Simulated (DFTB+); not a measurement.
**[HSO3]− (SMILES O=[SH](=O)[O-]) at DFTB2**

What is the vertical singlet–triplet gap of [HSO3]− at DFTB2? 

The calculation is run with DFTB+ 25.1.

8 further runs of the same task are left out: 8 set aside as unsound or not needed.

**1. The structure to begin with**

[HSO3]− has 5 atoms, charge -1, and is taken as a singlet. As SMILES, `O=[SH](=O)[O-]`. The shape is that of a GFN2-xTB optimisation.

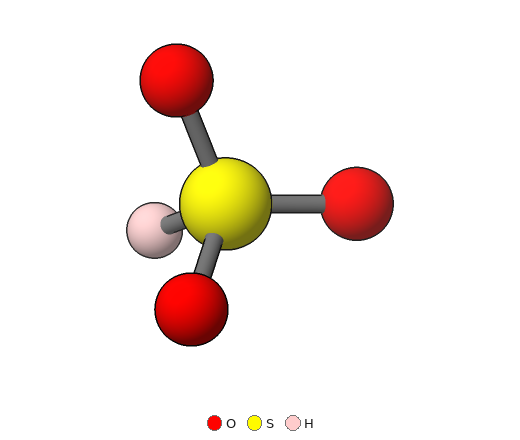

The structure, seen from a chosen angle (oxygen red, sulfur yellow, hydrogen pink).

**2. Energy and forces at DFTB2**

The input, input.xyz:

```xyz
5

O     -0.312090    -0.257600     1.424010
S     -0.060290    -0.072100     0.001290
O      0.698970    -1.139640    -0.636000
O     -1.190760     0.428710    -0.767890
H      0.864160     1.040630    -0.021410
```

The input, dftb_in.hsd:

```
Geometry = xyzFormat {
  <<< "input.xyz"
}

Hamiltonian = DFTB {
  SCC = Yes
  SlaterKosterFiles = Type2FileNames {
    Prefix = "slakos/"
    Separator = ""
    Suffix = ".spl"
    LowerCaseTypeName = Yes
  }
  MaxAngularMomentum {
    O = "p"
    S = "d"
    H = "s"
  }
  Charge = -1
  SCCTolerance = 1e-08
  MaxSCCIterations = 300
  Filling = Fermi {
    Temperature [K] = 300
  }
  SpinPolarisation = Colinear {
    UnpairedElectrons = 0
  }
  SpinConstants {
    ShellResolvedSpin = No
    O = -0.028
    S = -0.016
    H = -0.072
  }
}

Analysis {
  PrintForces = Yes
}

Options {
  WriteResultsTag = Yes
}

ParserOptions {
  ParserVersion = 14
}
```

The run is started by

```bash
$ dftb+ > output.log
```

Standard output:

```text
|  DFTB+ development version (commit: a23bfb2)

Reading input file 'dftb_in.hsd'
Parser version: 14

--------------------------------------------------------------------------------
Reading SK-files:
./slakos/oo.spl
./slakos/os.spl
./slakos/oh.spl
./slakos/ss.spl
./slakos/sh.spl
./slakos/hh.spl
Done.

Processed input in HSD format written to 'dftb_pin.hsd'

Starting initialization...
--------------------------------------------------------------------------------
WARNING!
-> Dipole printed for a charged system : origin dependent quantity
OpenMP threads:              1
Chosen random seed:          665463262
Current stacksize:           unlimited
Mode:                        Static calculation
Self consistent charges:     Yes
SCC-tolerance:                 0.100000E-07
Max. scc iterations:                    300
Shell resolved Hubbard:      No
Spin polarisation:           Yes
Nr. of up electrons:            13.000000
Nr. of down electrons:          13.000000
Periodic boundaries:         No
Electronic solver:           Relatively robust
Mixer:                       Broyden mixer
Mixing parameter:                  0.200000
Nr. of chrg. vec. in memory:            300
Max. SCC-cycles:                        300
Electronic temperature:              0.950045E-03 H      0.258520E-01 eV
Initial charges:             Set automatically (system chrg:  -0.100E+01)
Included shells:             O:  s, p
                             S:  s, p, d
                             H:  s
Spin coupling constants:     O   1(s)-1(s):  -0.280000E-01
                             O   1(s)-2(p):  -0.280000E-01
                             O   2(p)-1(s):  -0.280000E-01
                             O   2(p)-2(p):  -0.280000E-01
                             S   1(s)-1(s):  -0.160000E-01
                             S   1(s)-2(p):  -0.160000E-01
                             S   1(s)-3(d):  -0.160000E-01
                             S   2(p)-1(s):  -0.160000E-01
                             S   2(p)-2(p):  -0.160000E-01
                             S   2(p)-3(d):  -0.160000E-01
                             S   3(d)-1(s):  -0.160000E-01
                             S   3(d)-2(p):  -0.160000E-01
                             S   3(d)-3(d):  -0.160000E-01
                             H   1(s)-1(s):  -0.720000E-01
Extra options:
                             Mulliken analysis
                             Force calculation
Force type                   original

--------------------------------------------------------------------------------

***  Geometry step: 0

 iSCC Total electronic   Diff electronic      SCC error
    1   -0.13360092E+02    0.00000000E+00    0.96252067E+00
    2   -0.13354208E+02   -0.13360092E+02    0.36081877E+00
    3   -0.13381940E+02    0.58837610E-02    0.20407373E+00
    4   -0.13394903E+02   -0.27731566E-01    0.11669801E-01
    5   -0.13394919E+02   -0.12963080E-01    0.80777602E-02
    6   -0.13394936E+02   -0.16514859E-04    0.20516987E-02
    7   -0.13394937E+02   -0.17026302E-04    0.34376072E-03
    8   -0.13394937E+02   -0.21981419E-06    0.74610603E-04
    9   -0.13394937E+02   -0.49452446E-07    0.10921727E-04
   10   -0.13394937E+02   -0.12230750E-08    0.98651937E-08

Total Energy:                      -12.8750053873 H         -350.3467 eV
Extrapolated to 0K:                -12.8750053873 H         -350.3467 eV
Total Mermin free energy:          -12.8750053873 H         -350.3467 eV
Force related energy:              -12.8750053873 H         -350.3467 eV

--------------------------------------------------------------------------------
--------------------------------------------------------------------------------
SCC                                    +       0.01 ( 80.3%)       0.07 ( 97.1%)
--------------------------------------------------------------------------------
Missing                                +       0.00 ( 19.7%)       0.00 (  2.9%)
Total                                  =       0.01 (100.0%)       0.07 (100.0%)
--------------------------------------------------------------------------------
```

detailed.out:

```text
Fermi distribution function

Calculation with static geometry

********************************************************************************
 iSCC Total electronic   Diff electronic      SCC error
   10   -0.13394937E+02   -0.12230750E-08    0.98651937E-08
********************************************************************************

 Total charge:    -1.00000000

 Atomic gross charges (e)
 Atom           Charge
    1      -0.43928077
    2       0.45947454
    3      -0.43935871
    4      -0.43876568
    5      -0.14206937

Nr. of electrons (up):     13.00000000
Atom populations (up)
 Atom       Population
    1       3.21964039
    2       2.77026273
    3       3.21967936
    4       3.21938284
    5       0.57103468

l-shell populations (up)
 Atom Sh.   l       Population
    1   1   0       0.87806431
    1   2   1       2.34157608
    2   1   0       0.60901317
    2   2   1       1.23581674
    2   3   2       0.92543282
    3   1   0       0.87808611
    3   2   1       2.34159325
    4   1   0       0.87797557
    4   2   1       2.34140727
    5   1   0       0.57103468

Orbital populations (up)
 Atom Sh.   l   m       Population  Label
    1   1   0   0       0.87806431  s
    1   2   1  -1       0.80743791  p_y
    1   2   1   0       0.71964617  p_z
    1   2   1   1       0.81449200  p_x
    2   1   0   0       0.60901317  s
    2   2   1  -1       0.42742946  p_y
    2   2   1   0       0.39193026  p_z
    2   2   1   1       0.41645702  p_x
    2   3   2  -2       0.17681809  d_xy
    2   3   2  -1       0.19094818  d_yz
    2   3   2   0       0.19420847  d_z2
    2   3   2   1       0.18910539  d_xz
    2   3   2   2       0.17435270  d_x2-y2
    3   1   0   0       0.87808611  s
    3   2   1  -1       0.75064468  p_y
    3   2   1   0       0.81230170  p_z
    3   2   1   1       0.77864686  p_x
    4   1   0   0       0.87797557  s
    4   2   1  -1       0.78971818  p_y
    4   2   1   0       0.80136194  p_z
    4   2   1   1       0.75032715  p_x
    5   1   0   0       0.57103468  s

Nr. of electrons (down):     13.00000000
Atom populations (down)
 Atom       Population
    1       3.21964039
    2       2.77026273
    3       3.21967936
    4       3.21938284
    5       0.57103468

l-shell populations (down)
 Atom Sh.   l       Population
    1   1   0       0.87806431
    1   2   1       2.34157608
    2   1   0       0.60901317
    2   2   1       1.23581674
    2   3   2       0.92543282
    3   1   0       0.87808611
    3   2   1       2.34159325
    4   1   0       0.87797557
    4   2   1       2.34140727
    5   1   0       0.57103468

Orbital populations (down)
 Atom Sh.   l   m       Population  Label
    1   1   0   0       0.87806431  s
    1   2   1  -1       0.80743791  p_y
    1   2   1   0       0.71964617  p_z
    1   2   1   1       0.81449200  p_x
    2   1   0   0       0.60901317  s
    2   2   1  -1       0.42742946  p_y
    2   2   1   0       0.39193026  p_z
    2   2   1   1       0.41645702  p_x
    2   3   2  -2       0.17681809  d_xy
    2   3   2  -1       0.19094818  d_yz
    2   3   2   0       0.19420847  d_z2
    2   3   2   1       0.18910539  d_xz
    2   3   2   2       0.17435270  d_x2-y2
    3   1   0   0       0.87808611  s
    3   2   1  -1       0.75064468  p_y
    3   2   1   0       0.81230170  p_z
    3   2   1   1       0.77864686  p_x
    4   1   0   0       0.87797557  s
    4   2   1  -1       0.78971818  p_y
    4   2   1   0       0.80136194  p_z
    4   2   1   1       0.75032715  p_x
    5   1   0   0       0.57103468  s

Spin  up
Fermi level:                         0.1826179323 H            4.9693 eV
Band energy:                        -2.7794745876 H          -75.6334 eV
TS:                                  0.0000000000 H            0.0000 eV
Band free energy (E-TS):            -2.7794745876 H          -75.6334 eV
Extrapolated E(0K):                 -2.7794745876 H          -75.6334 eV
Input / Output electrons (up):     13.0000000000     13.0000000000

Spin  down
Fermi level:                         0.1826179323 H            4.9693 eV
Band energy:                        -2.7794745876 H          -75.6334 eV
TS:                                  0.0000000000 H            0.0000 eV
Band free energy (E-TS):            -2.7794745876 H          -75.6334 eV
Extrapolated E(0K):                 -2.7794745876 H          -75.6334 eV
Input / Output electrons (down):     13.0000000000     13.0000000000

Energy H0:                         -13.5614306939 H         -369.0253 eV
Energy SCC:                          0.1664940010 H            4.5305 eV
Energy SPIN:                         0.0000000000 H            0.0000 eV
Total Electronic energy:           -13.3949366929 H         -364.4948 eV
Repulsive energy:                    0.5199313057 H           14.1481 eV
Total energy:                      -12.8750053873 H         -350.3467 eV
Extrapolated to 0:                 -12.8750053873 H         -350.3467 eV
Total Mermin free energy:          -12.8750053873 H         -350.3467 eV
Force related energy:              -12.8750053873 H         -350.3467 eV

Non-constrained calculation

SCC converged

Total Forces
    1     -0.010203026009     -0.007644849743      0.053282469834
    2      0.027631407131      0.032110607346     -0.000306880160
    3      0.027637943150     -0.040620813095     -0.023927832609
    4     -0.043484493211      0.018086993335     -0.029096533651
    5     -0.001581831061     -0.001931937843      0.000048776585

Maximal derivative component:        0.532825E-01 au

Warning: dipole moment is not defined absolutely!
Dipole moment:    0.38170352    0.46259830   -0.01048773 au
Dipole moment:    0.97019365    1.17580769   -0.02665715 Debye
```

Run time: 0.14 s. Hardware: 1 thread of AMD EPYC 7B13 (Zen 3), shared host.

(Part 1 of 2 ends here.)
